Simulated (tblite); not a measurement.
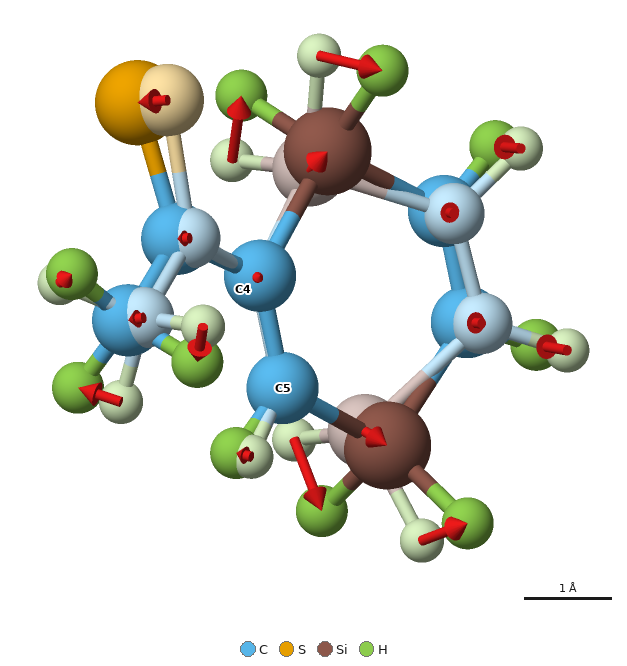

A relaxation of C₆H₁₀SSi₂. The starting structure is drawn faded, the final one solid; red arrows show the displacements, at their true length. The two geometries are superimposed by the best rigid fit.

The picture is a ball-and-stick view, seen from a free direction.

Theory: GFN2-xTB geometry optimisation, gas phase in tblite. 

### What did the optimiser do to the structure, and how much energy did it gain?

The largest move after the best rigid fit is that of an H atom, 0.98 Å. By element the largest moves are H 0.98 Å, S 0.42 Å, Si 0.41 Å, C 0.31 Å. Near-neighbour distances that change, for instance: Si–Si 3.139 → 3.516 Å, S–Si 3.070 → 2.995 Å, C–Si 1.828 → 1.899 Å, C–Si 1.841 → 1.883 Å. Among the angles between lasting bonds that change: Si–C–C 115.8° → 124.5°, C–C–Si 117.6° → 125.8°, Si–C–H 120.1° → 114.7°. Among other motions, torsion angles change about C–C by about 35°, C–Si by about 35°, C–Si by about 30°. The energy falls by 0.531 eV in 146 geometry steps.

The GFN2-xTB geometry optimisation behind this (19 atoms in its input) took 1.4 s of wall time on one thread of Arm Neoverse V2, with a peak memory of 0.24 GiB. The host was shared with other jobs, which can slow a run.
